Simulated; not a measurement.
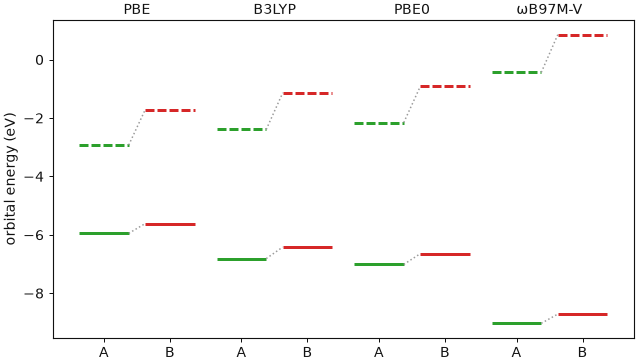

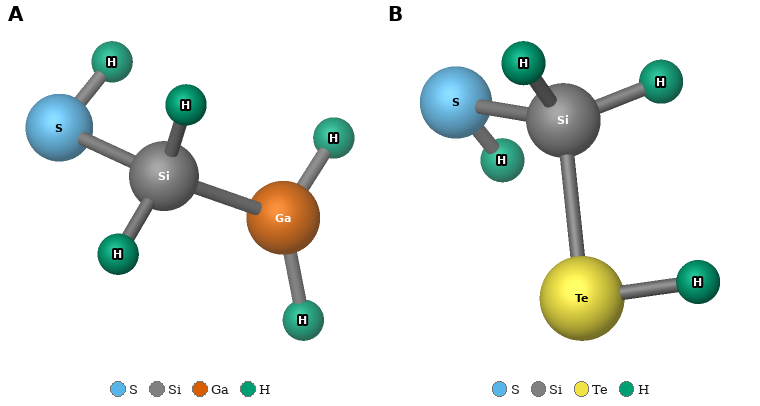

One change: A, GaSiH₅S (SMILES S[SiH2][GaH2]), becomes B, SiH₄TeS (SMILES S[SiH2][TeH]). GaH₂ on Si is replaced by TeH. HOMO (solid) and LUMO (dashed) computed in def2-TZVPP at PBE0-D4/def2-TZVP geometries, both minima by their frequencies, gas phase. Empty levels above zero depend strongly on the basis.

### What does the change do to HOMO and LUMO?

PBE: the HOMO rises by 0.34 eV, the LUMO rises by 1.21 eV, and the separation goes from 3.02 to 3.90 eV. B3LYP: the HOMO rises by 0.39 eV, the LUMO rises by 1.26 eV, and the separation goes from 4.42 to 5.28 eV. PBE0: the HOMO rises by 0.37 eV, the LUMO rises by 1.24 eV, and the separation goes from 4.86 to 5.73 eV. ωB97M-V: the HOMO rises by 0.32 eV, the LUMO rises by 1.29 eV, and the separation goes from 8.59 to 9.57 eV.

### Do the functionals agree on the effect?

They agree on the direction for both levels; the HOMO shift lies between 0.32 and 0.39 eV and the LUMO shift between 1.21 and 1.29 eV, while the separations themselves differ by up to 5.7 eV between functionals.

Note: core potentials past krypton; spin-orbit coupling is left out, and with Te it can shift these values.
